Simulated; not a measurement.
# Calculations on CH₇ClSi

### Relaxation

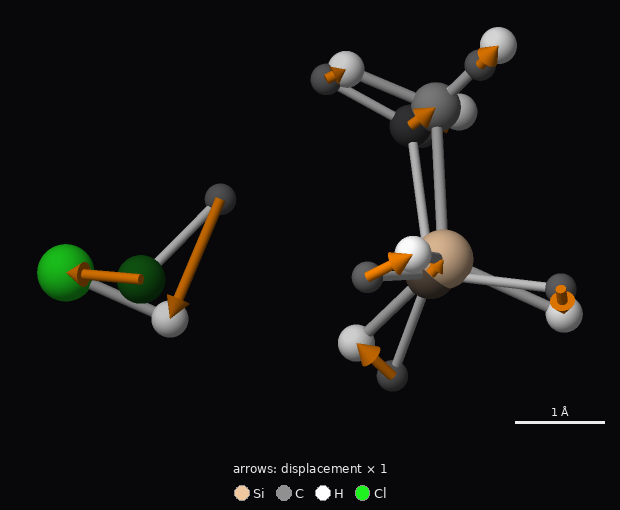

This is a relaxation of CH7ClSi. The starting structure is drawn faded, the final one solid; orange arrows show the displacements, at their true length. The two geometries are superimposed by the best rigid fit.

The picture is a ball-and-stick view, seen at a tilt.

The run was meant to prepare an end point of a later path (reaction) calculation, from a guessed geometry; whether the relaxed structure still is that end point isn't judged here.

Level of theory: RKS revPBE/6-31G*. (no spin polarisation; force threshold 0.03 eV/Å; at most 50 steps)

Which element moves most?

Answer. Hydrogen: up to 1.47 Å, against 1.01 Å for chlorine.

What did the optimiser do to the structure, and how much energy did it gain?

Answer. The atom that moves furthest after the best rigid fit is an H atom (1.47 Å). Largest moves by element: H 1.47 Å, Cl 1.01 Å, C 0.37 Å, Si 0.22 Å. Some distances before and after: Cl–H 1.338 → 1.300 Å, H–Si 1.497 → 1.511 Å, C–Si 1.888 → 1.899 Å. Bond angles that change, for instance: Si–C–H 115.8° → 111.0°, C–Si–H 107.3° → 111.7°, H–C–H 104.8° → 108.0°. Among other motions, groups turn about C–Si by about 30°. Over 24 accepted moves (28 points after the start) the energy falls by 31.5 kJ/mol. Largest force component: 0.95 eV/Å at the start, 0.0084 eV/Å at the end. The line search rejected the trial steps at points 11, 15, 26, 27 of the run, counted from 0. The forces were under the threshold at step 12 (counted from 0), but the run went on from there.

### Relaxation

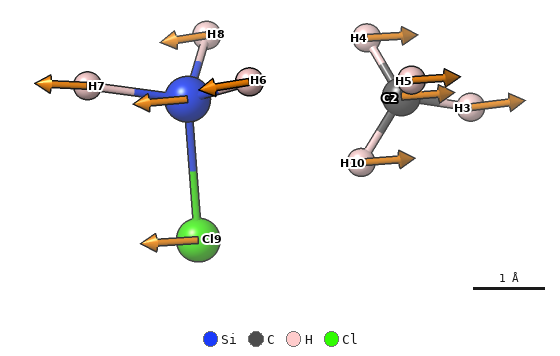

A relaxation of CH$_{7}$ClSi. The starting structure is drawn; orange arrows show the displacements, at their true length. The two geometries are superimposed by the best rigid fit.

Style: ball-and-stick. Shown at a tilt.

The run was meant to prepare an end point of a later path (reaction) calculation, from a guessed geometry; whether the relaxed structure still is that end point isn't judged here.

Level of theory: RKS revPBE/6-31G*.

The input:
```yaml
crystal:
  periodic: [false, false, false]
  atoms:
    - { symbol: Si, position_ang: [-0.453861, 0.318467, -0.397595] }
    - { symbol: C, position_ang: [-0.112601, -0.210407, 2.632035] }
    - { symbol: H, position_ang: [-0.278741, -0.572558, 3.662035] }
    - { symbol: H, position_ang: [0.298579, -1.04044, 2.039728] }
    - { symbol: H, position_ang: [0.607247, 0.622626, 2.663805] }
    - { symbol: H, position_ang: [0.457157, 1.228231, 0.351192] }
    - { symbol: H, position_ang: [-0.348987, 0.631244, -1.864194] }
    - { symbol: H, position_ang: [-0.137426, -1.131979, -0.20525] }
    - { symbol: Cl, position_ang: [-2.474258, 0.669579, 0.130935] }
    - { symbol: H, position_ang: [-1.081507, 0.136337, 2.23171] }
basis:
  gaussian: { orbitals: "6-31G*" }
hamiltonian:
  xc: revpbe
relax:
  f_tol: 0.03
  max_steps: 50
```

Run as
```bash
dft run input.yaml --threads 1 --pin off --max-ram 2048MiB --backend cpu --events-out ev --progress --plain --runs-dir out
```

**What did the optimiser do to the structure, and how much energy did it gain?**

The atom that moves furthest after the best rigid fit is Cl9 (0.86 Å). Largest moves by element: Cl 0.86 Å, Si 0.81 Å, H 0.81 Å, C 0.79 Å. Near-neighbour distances that change, for instance: Si1–Cl9 2.118 → 2.088 Å, Si1–H6 1.489 → 1.496 Å, Si1–H7 1.503 → 1.497 Å. Among the angles between lasting bonds that change: H6–Si1–H8 113.4° → 110.3°, H7–Si1–Cl9 106.0° → 108.7°, H4–C2–H10 111.7° → 109.5°. Over 9 geometry steps the energy falls by 7.17 kcal/mol. Largest force component: 0.67 eV/Å at the start, 0.0092 eV/Å at the end.

Limits of the set-up: the start holds two separate molecules, 2.3 Å apart at their closest, whose relative position is a soft coordinate and is computed without a dispersion correction.

### Path

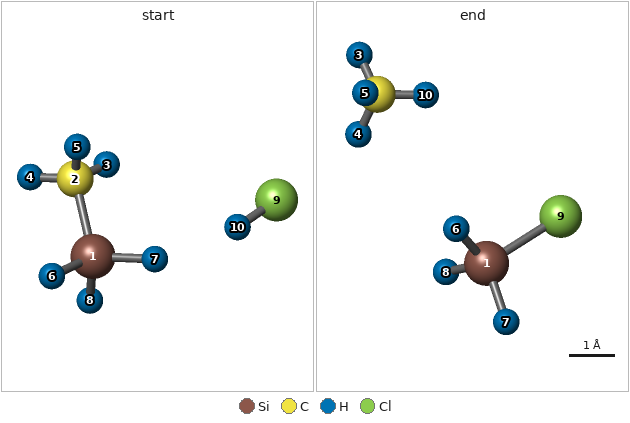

The two relaxed end points of a path for CH7ClSi. A ball-and-stick model, seen at a tilt.

The calculation used an electronic-structure code, RKS revPBE/6-31G*.

Run with 5 movable images; climbing image; force threshold 0.05 eV/Å; iteration limit 60.

Start:
```xyz
10

Si    0.2935   -0.0740    0.2459
C     0.5277   -0.2570    2.1216
H    -0.4012   -0.6090    2.6028
H     1.3261   -0.9853    2.3463
H     0.8063    0.7073    2.5806
H     1.5342    0.4483   -0.4214
H    -0.8155    0.9056   -0.0586
H    -0.0791   -1.3806   -0.3946
Cl   -3.8887    0.8645    1.4769
H    -2.8277    1.0311    0.7448
```

End:
```xyz
10

Si   -0.8501    0.4209   -1.1441
C     0.2634   -0.3203    3.3510
H     0.2553   -0.6338    4.4068
H     0.5416   -1.1775    2.7174
H     0.9962    0.4908    3.2151
H     0.1469    1.3082   -0.4678
H    -0.8071    0.6333   -2.6249
H    -0.5715   -1.0135   -0.8223
Cl   -2.7600    0.9055   -0.4538
H    -0.7390    0.0375    3.0671
```

**What barrier does the band find between them, and by what path?**

The energy climbs by 1.78 eV to image 2 and then falls by 2.87 eV, so the end point sits at −1.08 eV. Breaking: Cl9–H10 (1.30 → 1.80 at the top → 4.15 Å), Si1–C2 (1.90 → 2.18 at the top → 4.69 Å). Forming: C2–H10 (3.85 → 1.27 at the top → 1.10 Å), Si1–Cl9 (4.46 → 2.65 at the top → 2.09 Å). The band converged in 24 iterations, with a climbing image at the top. At the top, the vibrational analysis gives one imaginary mode (624i cm⁻¹), as a transition state must have.

Energies of the converged images:

| image | path (Å) | E (eV) |
| --- | --- | --- |
| 0 | 0.00 | 0.000 |
| 1 | 2.31 | 0.057 |
| 2 | 4.61 | 1.782 |
| 3 | 6.19 | -0.297 |
| 4 | 7.78 | -1.044 |
| 5 | 9.36 | -1.082 |
| 6 | 10.95 | -1.085 |

The geometry at the top of the path:

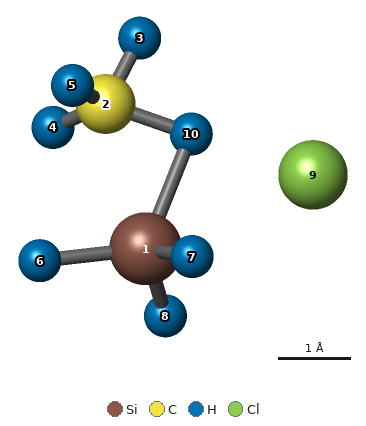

The run took 3.9 min on 1 thread of Arm Neoverse V2, with other jobs on the host, peak memory 0.1 GiB.
